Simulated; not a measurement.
# WSO: complex band structure, part 3 of 4

Wanted: the relaxed cell of WSO, its band edges and its decay constants. It is built by putting O for part of the S in the WS2 structure of space group R3m, with the volume rescaled by atomic radii. The parent structure comes from the Materials Project.

r2SCAN DFT, plane waves, PAW files (the session's first sound run).

So far, gap on path (eV): step 3 (band edges) 1.36.

The structure was built from a prototype and need not be the compound's stable phase.

### Step 6. Complex bands, plane (001), k-mesh 10×10×10

Level of this step: r2SCAN DFT, plane waves, PAW files; complex bands by layer matching along the plane's normal.

The same for the (001) plane, at (0, 0), (-0.3359, 0.3255) and (-0.3385, 0.3359), to see how the decay depends on direction.

input.yaml reads:

```yaml
crystal:
  lattice:
    - [2.990047556, 0.0, 0.0]
    - [1.495023778, 2.589457142, 0.0]
    - [1.495023778, -0.863152381, 5.794463639]
  atoms:
    - { symbol: W, position: [0.981115132, 0.009442434, 0.028327302] }
    - { symbol: O, position: [0.18025838, 0.40987081, 0.22961243] }
    - { symbol: S, position: [0.501226488, 0.249386756, 0.748160268] }
kpoints:
  mp_grid: { grid: [10, 10, 10] }
scf:
  occupations: { method: fixed }
hamiltonian:
  xc: r2scan
output:
  eigenvalues: true
  transmission:
    leads: [[0, 0]]
    kpoints: [[0.0, 0.0], [-0.3359, 0.3255], [-0.3385, 0.3359]]
    e_range: [-1.0, 2.36]
    de: 0.07
```

Command:

```console
> dft run input.yaml --threads 2 --pin off --max-ram 4096MiB --backend cpu --events-out ev --progress --plain --runs-dir out
```

Numbers of over 12 decimals in the logs are rounded to 6 here.

Output:

```text
[...]
Crystal: 3 atoms, lattice volume = 44.864 Å³
Basis set: ecut = 500 eV, 1167 PW (Γ), exchange–correlation on 96×96×180 points (64 copies of the dense FFT grid, shifted against one another)
Bands: 17, of which v1, the nominal top of the filled ones, is band 13 counted from 1 (12 counted from 0)
Symmetry: 6 space group operations
[...]
k-points: 116 of 1000 (time reversal used)
[...]
SCF iter   1: F=—  HF=-11873.128426 eV  |F-HF|=—  |Δ(HF+E_count)|=         —  Δρ=1.04e-2  dr2=2.79e-2  dr2_τ=1.32e-1  ethr=1.77e-3  ⟨swp⟩=5.0  Hψ=9788  notcnv=0  defer=208
[...]
SCF iter   9: F=-11873.222947 eV  HF=-11873.222947 eV  |F-HF|=8.44e-10  |Δ(HF+E_count)|=   1.33e-8  Δρ=3.41e-6  dr2=3.52e-9  dr2_τ=2.79e-10  ethr=3.85e-10  ⟨swp⟩=2.0  Hψ=3944  notcnv=0
SCF 1 converged in 9 iterations: F = -11873.222947 eV  dr2 = 3.52e-9
[...]
transmission: 9 of 27 steps passed
transmission: 18 of 27 steps passed
transmission: 27 of 27 steps passed
SCF converged after 9 iterations
Free energy (F): -11873.222947 eV
[...]
Internal energy: -11873.222947 eV  (E = F + TS)
E sigma→0 (E₀):  -11873.222947 eV
Fermi energy:    11.926161 eV
[...]
--- Band table (eV; the first three rows and the last of 116) ---
  k-point 0: bands = [... 9 lower, 8.7616, 9.2330, 9.2330, 11.1978, 14.1156, 14.1156, 14.8272, 14.8272]
  k-point 1: bands = [... 9 lower, 8.5968, 9.2351, 9.2351, 11.3034, 14.1163, 14.1163, 14.8227, 14.8227]
  k-point 2: bands = [... 9 lower, 8.2065, 9.2405, 9.2405, 11.5282, 14.1182, 14.1182, 14.8109, 14.8109]
  k-point 115: bands = [... 9 lower, 6.3816, 6.9485, 8.2992, 10.5400, 13.4155, 15.0827, 15.8678, 16.6808]
--- Transmission ---
  basis      : 85 plane waves across, 9 finite elements along
  points     : 3, as listed
[...]
crystal 0  : S1W1O1, at the sites [0, 0], period 5.7945 Å: whole cells are its period
[...]
channels       : 0.000000e0 a spin
[...]
slowest decay  : 0.4659 /Å at (0.0000, 0.0000)
```

Run time: 7.2 s. Hardware: 2 threads of Intel Xeon 6975P-C (Granite Rapids), shared host; peak memory 0.51 GiB.

Numbers from this step:

```yaml
gap_on_the_k_mesh: 1.489 eV
level_to_which_the_leads_are_filled: 0.7447 eV from the Fermi level
decay_constant_at_the_filling_level_zone_centre: 0.4659 Å⁻¹
decay_constant_at_the_filling_level_slowest_listed_point: 0.4659 Å⁻¹
```

K parallel (0, 0); values up to 1.5 1/Å, a degenerate pair printed once or twice; energies at which all values exceed this have no row. Table of Im kz of the slowest decaying states by energy, zero at the highest filled level on the SCF mesh:

```csv
energy (eV),decay 1 (Å⁻¹),decay 2 (Å⁻¹),decay 3 (Å⁻¹),decay 4 (Å⁻¹)
-1.000,0.147,0.890,1.21,1.29
-0.510,0.894,1.17,1.23,1.49
-0.020,0.884,1.12,1.15,1.46
0.470,0.351,0.860,1.05,1.07
1.030,0.624,0.816,0.821,0.984
1.520,0.724,0.755,0.881,1.37
2.010,0.638,0.674,0.713,1.33
```

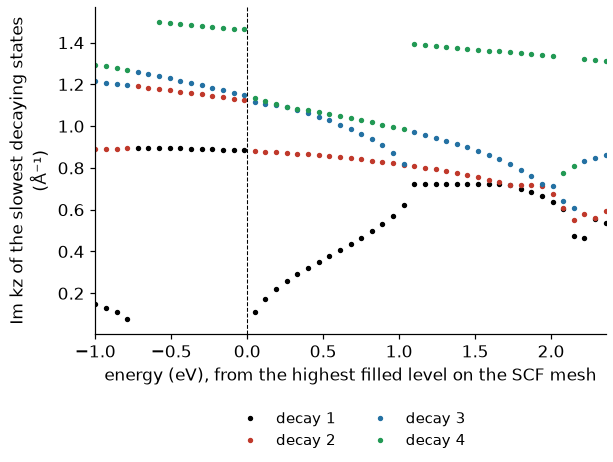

Im kz of the slowest decaying states against energy.

K parallel (-0.3359, 0.3255); values up to 1.5 1/Å, a degenerate pair printed once or twice; energies at which all values exceed this have no row. Im kz of the slowest decaying states against energy, zero at the highest filled level on the SCF mesh:

```csv
energy (eV),decay 1 (Å⁻¹),decay 2 (Å⁻¹),decay 3 (Å⁻¹),decay 4 (Å⁻¹)
-1.000,0.591,0.622,0.635,1.43
-0.510,0.675,0.715,0.731,1.35
-0.020,0.672,0.702,0.712,1.32
0.470,0.598,0.614,0.618,1.37
1.030,0.498,0.516,0.521,1.37
1.520,0.432,0.433,0.435,1.36
2.010,0.472,0.472,0.473,1.34
```

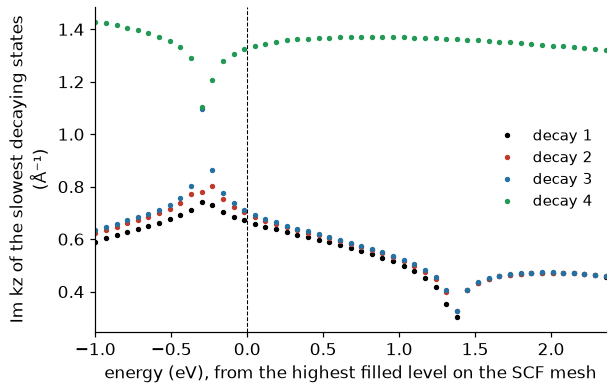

Im kz of the slowest decaying states against energy.

K parallel (-0.3385, 0.3359); values up to 1.5 1/Å, a degenerate pair printed once or twice; energies at which all values exceed this have no row. Im kz of the slowest decaying states against energy, zero at the highest filled level on the SCF mesh:

```csv
energy (eV),decay 1 (Å⁻¹),decay 2 (Å⁻¹),decay 3 (Å⁻¹),decay 4 (Å⁻¹)
-1.0000,0.591,0.622,0.634,1.43
-0.7200,0.640,0.672,0.683,1.40
-0.5100,0.675,0.716,0.731,1.35
-0.2300,0.730,0.804,0.860,1.21
-0.0200,0.672,0.702,0.712,1.32
0.2600,0.627,0.646,0.652,1.36
0.4700,0.598,0.614,0.618,1.37
0.7500,0.555,0.570,0.575,1.37
1.0300,0.498,0.516,0.521,1.37
1.2400,0.418,0.447,0.454,1.37
1.5200,0.432,0.433,0.435,1.36
1.7300,0.464,0.465,0.467,1.35
2.0100,0.472,0.472,0.473,1.34
2.2200,0.466,0.466,0.466,1.33
```

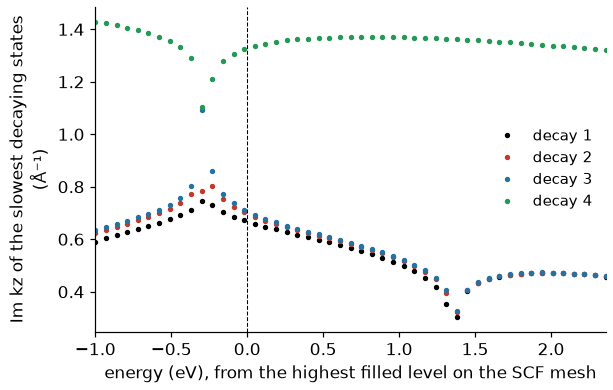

Im kz of the slowest decaying states against energy.

At +0.75 eV, the grid energy nearest the filling level (the middle of the gap on the SCF mesh), the slowest state at the listed wavevectors decays with κ = 0.466 Å⁻¹, its amplitude falling by e over 2.1 Å; the first such run, plane (110), gave 0.245 Å⁻¹.

### Step 7. Band edges at another level, cutoff 420 eV

This step: PBEsol DFT, plane waves, PAW files.

The edges again with PBEsol, at the same atoms. Against that run the cutoff is 420 eV against 500.

input.yaml reads:

```yaml
crystal:
  lattice:
    - [1.4950237778, 0.8631523806, 5.7944636394]
    - [-1.4950237778, 0.8631523806, 5.7944636394]
    - [0.0, -1.7263047611, 5.7944636394]
  atoms:
    - { symbol: W, position: [0.990557566, 0.990557566, 0.990557566] }
    - { symbol: O, position: [0.59012919, 0.59012919, 0.59012919] }
    - { symbol: S, position: [0.750613244, 0.750613244, 0.750613244] }
kpoints:
  mp_grid: { grid: [10, 10, 10] }
  band_path: { path: [VBM, CBM], npoints: 30 }
scf:
  occupations: { method: fixed }
hamiltonian:
  xc: pbesol
output:
  eigenvalues: true
```

Output:

```text
[...]
Crystal: 3 atoms, lattice volume = 44.864 Å³
Basis set: ecut = 420 eV, 841 PW (Γ), FFT grids on a1−a3, a2−a3, a3
Bands: 17, of which v1, the nominal top of the filled ones, is band 13 counted from 1 (12 counted from 0)
Symmetry: 6 space group operations
[...]
k-points: 116 of 1000 (time reversal used)
[...]
SCF iter   1: F=—  HF=-11703.900609 eV  |F-HF|=—  |Δ(HF+E_count)|=         —  Δρ=1.86e-2  dr2=1.76e-1  ethr=1.77e-3  ⟨swp⟩=5.0  Hψ=9753  notcnv=0  defer=204
[...]
SCF iter   8: F=-11703.869665 eV  HF=-11703.869665 eV  |F-HF|=3.29e-8  |Δ(HF+E_count)|=   2.29e-7  Δρ=9.51e-6  dr2=6.18e-8  ethr=3.85e-10  ⟨swp⟩=5.4  Hψ=7569  notcnv=0
SCF 1 converged in 8 iterations: F = -11703.869665 eV  dr2 = 6.18e-8
[...]
SCF converged after 8 iterations
Free energy (F): -11703.869665 eV
[...]
Internal energy: -11703.869665 eV  (E = F + TS)
E sigma→0 (E₀):  -11703.869665 eV
Fermi energy:    12.027020 eV
[...]
--- Band table (eV; the first three rows and the last of 116) ---
  k-point 0: bands = [... 9 lower, 9.0028, 9.4365, 9.4365, 11.2969, 13.9781, 13.9781, 14.7201, 14.7201]
  k-point 1: bands = [... 9 lower, 8.6699, 9.2901, 9.3233, 11.2286, 13.7781, 14.0297, 14.4201, 14.8893]
  k-point 2: bands = [... 9 lower, 7.6719, 9.0920, 9.2202, 10.7497, 13.6585, 14.0459, 14.3524, 15.4077]
  k-point 115: bands = [... 9 lower, 7.5156, 9.4578, 9.4578, 12.0270, 13.9908, 13.9908, 14.6682, 14.6682]
```

The job ended after 4.6 s (2 threads; peak memory 0.4 GiB; 8.6 s of CPU time).

Numbers from this step:

- free energy: -11703.8697 eV
- Fermi energy: 12.03 eV
- gap on the k-mesh: 1.351 eV
- gap on path: 1.223 eV, by band count; negative where bands overlap
- direct gap on path: 1.964 eV
- edge places on path: 0, 1.521 1/A along the path

The electronic bands at the labelled points (eV, zero at the Fermi level (highest filled level under fixed occupations); v1 is the highest filled band, c1 the lowest empty one):

```csv
point,v4,v3,v2,v1,c1,c2,c3,c4
VBM,-4.51,-2.57,-2.57,0.00,1.96,1.96,2.64,2.64
CBM,-5.48,-4.66,-3.55,-1.30,1.22,2.86,3.74,4.55
```

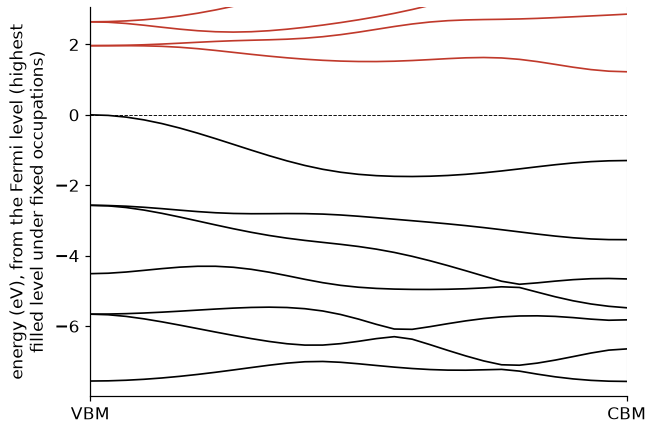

Electronic bands along the path; lines of filled and empty bands in two colours.

The searched edges give 1.22 eV, under the 1.35 eV of the mesh, which misses an edge.

Between step 3 and this run (PBEsol and cutoff 420 eV) the value for the gap on path moves from 1.36 eV to 1.22 eV.

### Step 8. Complex bands at another level, cutoff 420 eV

This step: PBEsol DFT, plane waves, PAW files; complex bands by layer matching along the plane's normal.

The complex bands at that level, over its own gap, at (0, 0) and (0.3281, -0.013).

input.yaml reads:

```yaml
crystal:
  lattice:
    - [6.046150593, 0.0, 0.0]
    - [-1.478690325, 4.963328327, 0.0]
    - [-0.739345162, 2.481664163, 1.495023778]
  atoms:
    - { symbol: W, position: [0.971672698, 0.990557566, 0.0] }
    - { symbol: O, position: [0.77038757, 0.59012919, 0.0] }
    - { symbol: S, position: [0.251839732, 0.750613244, 0.0] }
kpoints:
  mp_grid: { grid: [16, 16, 16] }
scf:
  occupations: { method: fixed }
hamiltonian:
  xc: pbesol
output:
  eigenvalues: true
  transmission:
    leads: [[0, 0]]
    kpoints: [[0.0, 0.0], [0.3281, -0.013]]
    e_range: [-1.0, 2.22]
    de: 0.06
```

Output:

```text
[...]
Crystal: 3 atoms, lattice volume = 44.864 Å³
Basis set: ecut = 420 eV, 841 PW (Γ)
Bands: 17, of which v1, the nominal top of the filled ones, is band 13 counted from 1 (12 counted from 0)
Symmetry: 6 space group operations
[...]
k-points: 417 of 4096 (time reversal used)
[...]
SCF iter   1: F=—  HF=-11703.900662 eV  |F-HF|=—  |Δ(HF+E_count)|=         —  Δρ=1.86e-2  dr2=1.76e-1  ethr=1.77e-3  ⟨swp⟩=5.0  Hψ=35057  notcnv=0  defer=735
[...]
SCF iter   8: F=-11703.869693 eV  HF=-11703.869693 eV  |F-HF|=2.00e-8  |Δ(HF+E_count)|=   2.21e-7  Δρ=1.09e-5  dr2=6.52e-8  ethr=3.85e-10  ⟨swp⟩=5.3  Hψ=27294  notcnv=0
SCF 1 converged in 8 iterations: F = -11703.869693 eV  dr2 = 6.52e-8
[...]
transmission: 4 of 8 steps passed
transmission: 8 of 8 steps passed
SCF converged after 8 iterations
Free energy (F): -11703.869693 eV
[...]
Internal energy: -11703.869693 eV  (E = F + TS)
E sigma→0 (E₀):  -11703.869693 eV
Fermi energy:    12.027002 eV
[...]
--- Band table (eV; the first three rows and the last of 417) ---
  k-point 0: bands = [... 9 lower, 9.0028, 9.4365, 9.4365, 11.2969, 13.9780, 13.9780, 14.7201, 14.7201]
  k-point 1: bands = [... 9 lower, 8.6367, 9.1591, 9.4142, 11.2027, 13.7771, 13.9564, 14.4819, 14.8760]
  k-point 2: bands = [... 9 lower, 7.7054, 8.6050, 9.4871, 10.7081, 13.4677, 14.0752, 14.5167, 15.4597]
  k-point 416: bands = [... 9 lower, 7.5156, 9.4578, 9.4578, 12.0270, 13.9908, 13.9908, 14.6682, 14.6682]
--- Transmission ---
  basis      : 265 plane waves across, 4 finite elements along
  points     : 2, as listed
[...]
crystal 0  : W1S1O1, at the sites [0, 0], period 1.4950 Å: whole cells are its period
[...]
channels       : 0.000000e0 a spin
[...]
slowest decay  : 0.2344 /Å at (0.3281, -0.0130)
```

The job ended after 43 s (2 threads; peak memory 0.7 GiB; 69 s of CPU time).

Numbers from this step:

| Property | Result |
| --- | --- |
| gap on the k-mesh | 1.270 eV |
| level to which the leads are filled | 0.6350 eV from the Fermi level |
| decay constant at the filling level, zone centre | 0.2465 Å⁻¹ |
| decay constant at the filling level, slowest listed point | 0.2344 Å⁻¹ |

K parallel (0, 0); values up to 1.5 1/Å, a degenerate pair printed once or twice; energies at which all values exceed this have no row. Table of Im kz of the slowest decaying states by energy, zero at the highest filled level on the SCF mesh:

```csv
energy (eV),decay 1 (Å⁻¹),decay 2 (Å⁻¹),decay 3 (Å⁻¹),decay 4 (Å⁻¹)
-1.0000,0.234,0.315,0.440,0.444
-0.7600,0.232,0.271,0.400,0.464
-0.5200,0.263,0.289,0.386,0.459
-0.2200,0.296,0.317,0.382,0.446
0.0200,0.292,0.338,0.381,0.430
0.2600,0.281,0.347,0.378,0.409
0.5000,0.261,0.346,0.373,0.380
0.7400,0.228,0.336,0.338,0.366
0.9800,0.174,0.276,0.317,0.356
1.2200,0.0187,0.164,0.285,0.340
1.5200,0.214,0.303,0.424,0.437
1.7600,0.0967,0.131,0.240,0.392
2.0000,0.0830,0.0896,0.181,0.343
```

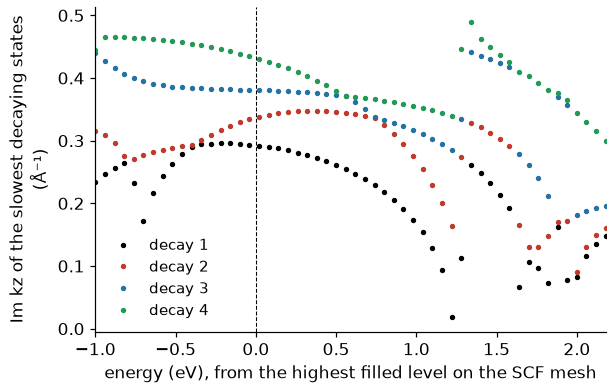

Im kz of the slowest decaying states, plotted against energy.

K parallel (0.3281, -0.013); values up to 1.5 1/Å, a degenerate pair printed once or twice; energies at which all values exceed this have no row. The Im kz of the slowest decaying states by energy, zero at the highest filled level on the SCF mesh:

```csv
energy (eV),decay 1 (Å⁻¹),decay 2 (Å⁻¹),decay 3 (Å⁻¹),decay 4 (Å⁻¹)
-1.000,0.218,0.331,0.394,0.455
-0.520,0.275,0.340,0.458,0.471
0.020,0.180,0.279,0.322,0.445
0.500,0.248,0.323,0.416,0.505
0.980,0.165,0.353,0.358,0.415
1.520,0.136,0.314,0.329,0.388
2.000,0.118,0.133,0.166,0.270
```

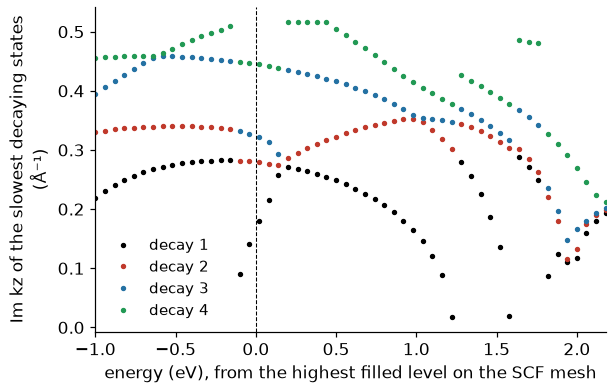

Im kz of the slowest decaying states against energy.

K parallel (0.3281, -0.013). Table of Re kz of states that move upwards by energy, zero at the highest filled level on the SCF mesh:

```csv
energy (eV),channel 1 (Å⁻¹),channel 2 (Å⁻¹),channel 3 (Å⁻¹),channel 4 (Å⁻¹)
-1.000,-0.423,-,-,-
-0.520,-0.269,-,-,-
0.020,-,-,-,-
0.500,-,-,-,-
0.980,-,-,-,-
1.520,-1.18,1.61,-,-
2.000,0.281,1.83,-,-
```

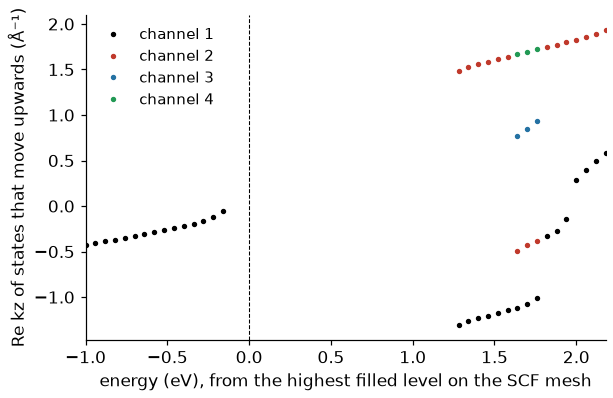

Re kz of states that move upwards against energy.

At the listed wavevectors the last open channel is at -0.16 eV and the next at +1.28 eV on the grid. At +0.62 eV, the grid energy nearest the filling level (the middle of the gap on the SCF mesh), the slowest state at the listed wavevectors decays with κ = 0.234 Å⁻¹, its amplitude falling by e over 4.3 Å; the first such run, plane (110), gave 0.245 Å⁻¹.

(Part 3 of 4 ends here.)

[Logs are printed without paths, hosts, clocks, repeated set-up lines and the standing remarks that a program may print on its own settings, such as how far it seeks lower states.]

[Hosts, paths, dates, database ids (printed as entryN), source tags and the programs' standing remarks are cut or masked in the printed files.]
